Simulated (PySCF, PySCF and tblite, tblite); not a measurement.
# C₃H₅O₄S₂−: a path driven as pyramidal inversion, and NMR exchange

How fast is pyramidal inversion in C₃H₅O₄S₂− (`C=C([S@](C)=O)S(=O)(=O)[O-]`), and when do the exchanging lines merge?

Computed with tblite 0.8.0 (tight binding) and PySCF 2.14.0 (DFT, with response routines of our own); each step states its level. Atoms count from 0 throughout.

### 1 The molecule as given

14 atoms, charge -1, multiplicity 1; geometry from: force field or distance geometry start.

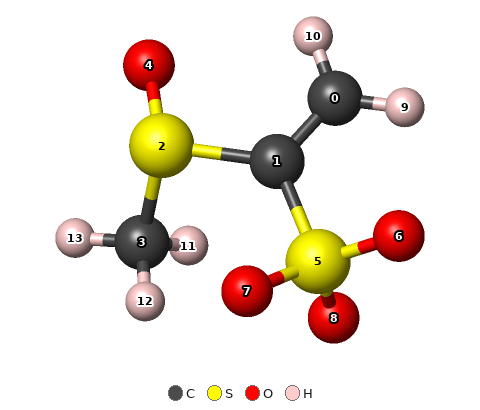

The starting geometry (carbon dark grey, sulfur yellow, oxygen red, hydrogen pink), atoms numbered.

### 2 GFN2-xTB relaxation, start minimum

What the job is given:

```
{"job": {"xc": "GFN2-xTB", "basis": "xTB", "kind": "relax"}, "charge": -1, "multiplicity": 1}
C      0.713200     1.760600     0.534000
C      0.396000     0.460000     0.460100
S     -1.222300    -0.115500     0.922400
C     -1.625700    -0.946100    -0.642000
O     -2.131200     1.088400     1.040600
S      1.651700    -0.694700    -0.077100
O      2.927700    -0.104200     0.347300
O      1.321300    -1.936200     0.613800
O      1.470000    -0.740400    -1.522700
H      1.691600     2.110000     0.264700
H     -0.021300     2.500500     0.855400
H     -1.446200    -0.293000    -1.480500
H     -1.044800    -1.868400    -0.720000
H     -2.680700    -1.221500    -0.618200
```

Run with:

```sh
OMP_NUM_THREADS=1 python ens_run.py task.json out
```

The driver reads the study from task.json and runs its stages one after another.

What it wrote:

```text
step      E/eV     max force
  0    -868.91250    2.215
  1    -868.96688    1.811
  2    -868.99317    0.491
  3    -869.00088    0.264
  4    -869.00927    0.221
  5    -869.01462    0.258
  6    -869.01975    0.210
  7    -869.02357    0.202
  8    -869.02790    0.175
  9    -869.03406    0.348
 10    -869.04372    0.460
 11    -869.05565    0.409
 12    -869.06643    0.353
 13    -869.07578    0.262
 14    -869.08417    0.263
 15    -869.09223    0.305
 16    -869.09969    0.206
 17    -869.10428    0.173
 18    -869.10705    0.143
 19    -869.10953    0.168
 20    -869.11186    0.140
 21    -869.11337    0.086
 22    -869.11425    0.060
 23    -869.11489    0.061
 24    -869.11542    0.063
 25    -869.11587    0.060
 26    -869.11633    0.064
 27    -869.11697    0.078
 28    -869.11785    0.079
 29    -869.11880    0.094
 30    -869.11966    0.088
 31    -869.12055    0.091
 32    -869.12156    0.114
 33    -869.12274    0.113
 34    -869.12408    0.100
 35    -869.12570    0.103
 36    -869.12771    0.138
 37    -869.13001    0.138
 38    -869.13181    0.107
 39    -869.13298    0.079
 40    -869.13365    0.071
 41    -869.13431    0.071
 42    -869.13518    0.074
 43    -869.13572    0.061
 44    -869.13617    0.066
 45    -869.13662    0.067
 46    -869.13733    0.063
 47    -869.13827    0.080
 48    -869.13932    0.097
 49    -869.14042    0.103
 50    -869.14181    0.103
 51    -869.14384    0.109
 52    -869.14666    0.139
 53    -869.14969    0.130
 54    -869.15207    0.119
 55    -869.15298    0.089
 56    -869.15316    0.146
 57    -869.15439    0.067
 58    -869.15499    0.063
 59    -869.15707    0.052
 60    -869.15755    0.053
 61    -869.15812    0.053
 62    -869.15869    0.063
 63    -869.15958    0.076
 64    -869.16026    0.071
 65    -869.16071    0.056
 66    -869.16099    0.048
 67    -869.16128    0.043
 68    -869.16168    0.044
 69    -869.16203    0.059
 70    -869.16233    0.060
 71    -869.16274    0.063
 72    -869.16339    0.061
 73    -869.16422    0.056
 74    -869.16495    0.053
 75    -869.16550    0.064
 76    -869.16594    0.043
 77    -869.16627    0.048
 78    -869.16652    0.031
 79    -869.16669    0.030
 80    -869.16681    0.029
 81    -869.16694    0.030
 82    -869.16717    0.032
 83    -869.16743    0.032
 84    -869.16768    0.032
 85    -869.16789    0.039
 86    -869.16814    0.042
 87    -869.16842    0.037
 88    -869.16865    0.029
 89    -869.16879    0.036
 90    -869.16889    0.019
 91    -869.16896    0.013
 92    -869.16899    0.013
 93    -869.16905    0.015
 94    -869.16911    0.018
 95    -869.16919    0.020
 96    -869.16928    0.022
 97    -869.16937    0.020
 98    -869.16943    0.017
 99    -869.16946    0.017
100    -869.16950    0.017
101    -869.16957    0.016
102    -869.16964    0.016
103    -869.16971    0.016
104    -869.16975    0.016
105    -869.16980    0.017
106    -869.16983    0.012
107    -869.16986    0.009
108    -869.16988    0.008
109    -869.16988    0.006
110    -869.16989    0.006
111    -869.16989    0.005
112    -869.16990    0.006
113    -869.16991    0.005
114    -869.16991    0.005
115    -869.16992    0.005
116    -869.16992    0.006
117    -869.16993    0.007
118    -869.16994    0.006
119    -869.16994    0.007
120    -869.16995    0.006
121    -869.16996    0.005
122    -869.16997    0.006
123    -869.16998    0.006
124    -869.16998    0.005
125    -869.16999    0.003
126    -869.16999    0.002
```

Hardware: 1 thread of Intel Xeon Platinum 8259CL at 2.50GHz, shared host.

The energy fell by 0.257 eV, and the atoms moved 0.42 Å (root mean square).

### 3 Relaxed scan, inversion

What the job is given:

```
{"job": {"xc": "GFN2-xTB", "basis": "xTB", "coordinate": [["t", [4, 1, 3, 2], 0.3333333333333333], ["t", [1, 3, 4, 2], 0.3333333333333333], ["t", [3, 4, 1, 2], 0.3333333333333333]], "kind": "drive"}, "charge": -1, "multiplicity": 1}
C      0.670759     1.850150     0.387947
C      0.451645     0.557459     0.400046
S     -1.041176    -0.227386     0.986597
C     -1.500842    -0.826604    -0.693819
O     -2.015574     0.869358     1.255847
S      1.530405    -0.833521     0.017263
O      2.855578    -0.498063     0.509140
O      0.845256    -1.889748     0.764159
O      1.455454    -1.000065    -1.431934
H      1.611256     2.257702     0.053632
H     -0.097798     2.541613     0.710597
H     -1.937317     0.011127    -1.227667
H     -0.600904    -1.188515    -1.178059
H     -2.227418    -1.623977    -0.575913
```

What it wrote:

```text
point  coordinate     E/eV
  0    -38.700     -869.03879
  1    -30.100     -868.64105
  2    -20.200     -868.01883
  3     -7.200     -867.17726
  4     19.900     -868.02823
  5     29.700     -868.62075
  6     38.400     -869.00632
  7     45.600     -869.16495
```

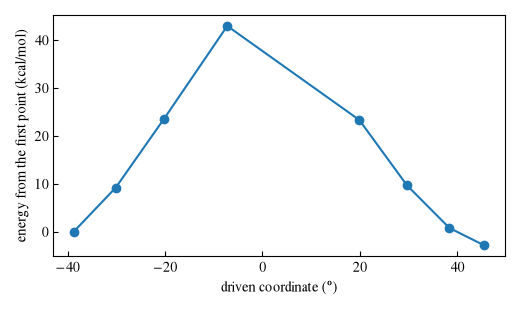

Energy along the scan.

### 4 Nudged elastic band, leg 1

Changed since step 3:

```diff
@@ -1,2 +1,2 @@
-{"job": {"xc": "GFN2-xTB", "basis": "xTB", "coordinate": [["t", [4, 1, 3, 2], 0.3333333333333333], ["t", [1, 3, 4, 2], 0.3333333333333333], ["t", [3, 4, 1, 2], 0.3333333333333333]], "kind": "drive"}, "charge": -1, "multiplicity": 1}
+{"job": {"xc": "GFN2-xTB", "basis": "xTB", "kind": "neb"}, "charge": -1, "multiplicity": 1}
 C      0.670759     1.850150     0.387947
```

What it wrote:

```text
image   E - E0 / eV
  0       0.0000
  1       0.0233
  2       5.0330
  3      16.6231
  4       1.2615
  5       0.1573
  6       0.0000
```

Hardware: 1 thread of Intel Xeon Platinum 8259CL at 2.50GHz, shared host.

The run did not converge, so its numbers are no properties of the molecule.

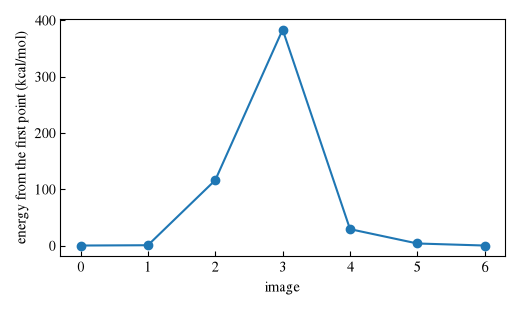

Energy along the band.

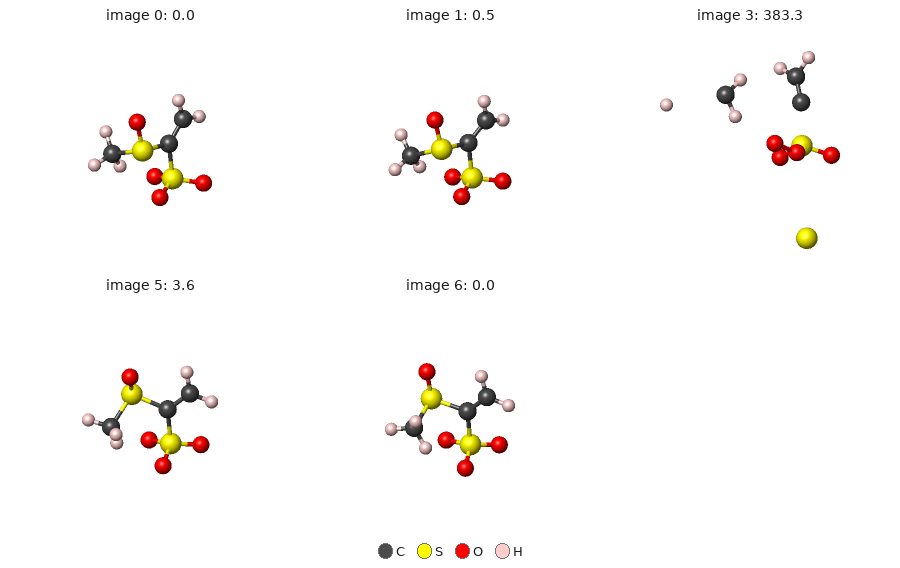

Images along the band, with energies in kcal/mol.

### 5 Saddle search, leg 1

What the job is given:

```
{"job": {"xc": "GFN2-xTB", "basis": "xTB", "kind": "saddle"}, "charge": -1, "multiplicity": 1}
C      0.976067     1.906944     0.842055
C      0.486423     0.794706     0.319137
S     -1.179646     0.321452     0.267932
C     -1.658155    -1.174937    -0.687680
O     -2.310174     1.216729     0.730658
S      1.471580    -0.645673    -0.198384
O      2.847952    -0.243860     0.029688
O      1.002190    -1.735020     0.643131
O      1.122240    -0.811053    -1.607434
H      2.033626     1.947059     1.035374
H      0.365143     2.751067     1.118688
H     -2.299980    -0.947279    -1.535379
H     -0.701257    -1.580755    -0.998480
H     -2.156008    -1.799381     0.040695
```

What it wrote:

```text
step      E/eV     max force
  0    -867.17726   3.6752
  1    -866.94875   1.0098
  2    -866.95345   0.2377
  3    -866.95675   0.1522
  4    -866.95742   0.0946
  5    -866.95731   0.0672
  6    -866.96163   0.1160
  7    -866.96208   0.2291
  8    -866.96331   0.0508
  9    -866.96431   0.0731
 10    -866.96463   0.0095
 11    -866.96473   0.0067
 12    -866.96473   0.0000
lowest wavenumbers (cm-1): -814.9 71.9 85.8 141.3 168.1 189.7
```

Hardware: 1 thread of Intel Xeon Platinum 8259CL at 2.50GHz, shared host.

Point group C1; 1 imaginary mode, 815i cm⁻¹, carried by S2, C1, O4, C3. Steps downhill from it reached both ends.

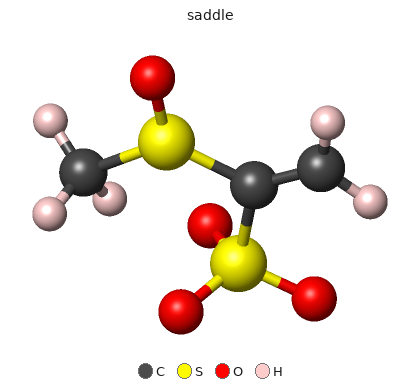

The saddle point.

### 6 Shieldings, start: PBE/pcSseg-1

What the job is given:

```
{"job": {"kind": "nmr", "xc": "PBE", "basis": "pcSseg-1", "pop": false}, "charge": -1, "multiplicity": 1}
C      0.670759     1.850150     0.387947
C      0.451645     0.557459     0.400046
S     -1.041176    -0.227386     0.986597
C     -1.500842    -0.826604    -0.693819
O     -2.015574     0.869358     1.255847
S      1.530405    -0.833521     0.017263
O      2.855578    -0.498063     0.509140
O      0.845256    -1.889748     0.764159
O      1.455454    -1.000065    -1.431934
H      1.611256     2.257702     0.053632
H     -0.097798     2.541613     0.710597
H     -1.937317     0.011127    -1.227667
H     -0.600904    -1.188515    -1.178059
H     -2.227418    -1.623977    -0.575913
```

What it wrote:

```text
coarse grid: 13952 points
cycle   1  E = -1213.0094247585  dE =  2.344e+00  |g| = 1.769e+00  |ddm| = 4.159e+00
cycle   2  E = -1207.6347776823  dE =  5.375e+00  |g| = 5.014e+00  |ddm| = 9.510e+00
cycle   3  E = -1213.2540792229  dE = -5.619e+00  |g| = 1.066e+00  |ddm| = 9.244e+00
cycle   4  E = -1213.5467303850  dE = -2.927e-01  |g| = 2.958e-01  |ddm| = 1.590e+00
cycle   5  E = -1213.5510670846  dE = -4.337e-03  |g| = 2.602e-01  |ddm| = 6.154e-01
cycle   6  E = -1213.5653516953  dE = -1.428e-02  |g| = 6.571e-02  |ddm| = 3.519e-01
cycle   7  E = -1213.5661949967  dE = -8.433e-04  |g| = 2.568e-02  |ddm| = 1.020e-01
cycle   8  E = -1213.5663497774  dE = -1.548e-04  |g| = 1.068e-02  |ddm| = 4.191e-02
cycle   9  E = -1213.5663704202  dE = -2.064e-05  |g| = 3.592e-03  |ddm| = 1.254e-02
cycle  10  E = -1213.5663721881  dE = -1.768e-06  |g| = 1.724e-03  |ddm| = 4.508e-03
final grid: 128808 points
cycle  11  E = -1213.6992311899  dE =  2.697e-05  |g| = 2.339e-02  |ddm| = 4.707e-02
cycle  12  E = -1213.6986763129  dE =  5.549e-04  |g| = 5.592e-02  |ddm| = 8.867e-02
cycle  13  E = -1213.6993282467  dE = -6.519e-04  |g| = 9.079e-03  |ddm| = 7.175e-02
cycle  14  E = -1213.6993442917  dE = -1.605e-05  |g| = 1.980e-03  |ddm| = 1.118e-02
cycle  15  E = -1213.6993452282  dE = -9.364e-07  |g| = 6.191e-04  |ddm| = 2.649e-03
cycle  16  E = -1213.6993453166  dE = -8.842e-08  |g| = 1.707e-04  |ddm| = 7.192e-04
cycle  17  E = -1213.6993453219  dE = -5.318e-09  |g| = 7.469e-05  |ddm| = 2.197e-04
cycle  18  E = -1213.6993453229  dE = -1.051e-09  |g| = 1.907e-05  |ddm| = 8.476e-05
cycle  19  E = -1213.6993453230  dE = -6.503e-11  |g| = 6.638e-06  |ddm| = 2.447e-05
converged SCF energy = -1213.6993453230

GIAO shielding tensors (ppm)
atom      isotropic    diamagn.    paramagn.     s11        s22        s33       span
  0 C       79.446     253.927    -174.480    -19.981     75.760    182.560    202.541
  1 C       -5.281     276.621    -281.902    -87.293    -11.485     82.936    170.229
  2 S      171.894    1054.241    -882.347     14.208     71.045    430.428    416.220
  3 C      123.656     255.092    -131.435     68.598    123.242    179.130    110.532
  4 O      229.660     399.874    -170.215     60.848    255.715    372.415    311.567
  5 S      193.309    1050.353    -857.044     41.090    241.045    297.791    256.702
  6 O       81.023     399.727    -318.704     29.679     84.053    129.337     99.658
  7 O       76.867     406.235    -329.368     31.202     78.811    120.588     89.386
  8 O       69.353     404.182    -334.829     44.911     60.393    102.755     57.845
  9 H       25.856      31.925      -6.068     23.221     24.758     29.589      6.368
 10 H       26.385      32.746      -6.360     24.137     25.462     29.557      5.421
 11 H       30.508      32.975      -2.468     28.051     29.210     34.262      6.211
 12 H       26.056      31.938      -5.882     19.872     26.190     32.108     12.236
 13 H       28.949      31.063      -2.114     26.311     27.510     33.025      6.714
```

Run time: 64 s. Hardware: 1 thread of Intel Xeon Platinum 8259CL at 2.50GHz, shared host; peak memory 0.71 GiB.

This run: HOMO -1.25 eV, LUMO 2.18 eV.

(Continued in part 2 of 2.)
